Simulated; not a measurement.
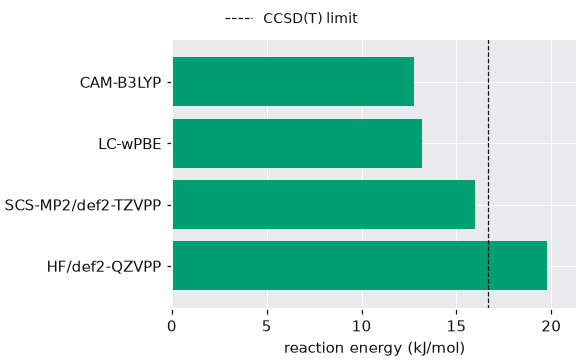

Electronic reaction energy of Si₂H₆SO ([SiH3]O[SiH2]S) + CH₄O (CO) → CH₆OSi (CO[SiH3]) + SiH₄SO (O[SiH2]S) (SMILES in brackets) at several levels (functionals in def2-TZVPP unless a basis is named), isolated molecules at PBE0-D4 triple-zeta geometries, minima by their frequencies, no zero-point or thermal terms. The line is frozen-core CCSD(T) at the basis limit (MP2 extrapolated from triple and quadruple zeta, plus CCSD(T) less MP2 in a smaller set). The distance of SCS-MP2/def2-TZVPP to the limit includes basis error.

Which level comes closest to the line (CCSD(T) limit), and which misses most?

Closest SCS-MP2/def2-TZVPP (16.0 kJ/mol), against 16.7 kJ/mol; farthest CAM-B3LYP (12.7 kJ/mol).

What range do the values span, the line included?

From 12.7 kJ/mol (CAM-B3LYP) to 19.8 kJ/mol (HF/def2-QZVPP).

Caveats: one conformer of each flexible molecule.
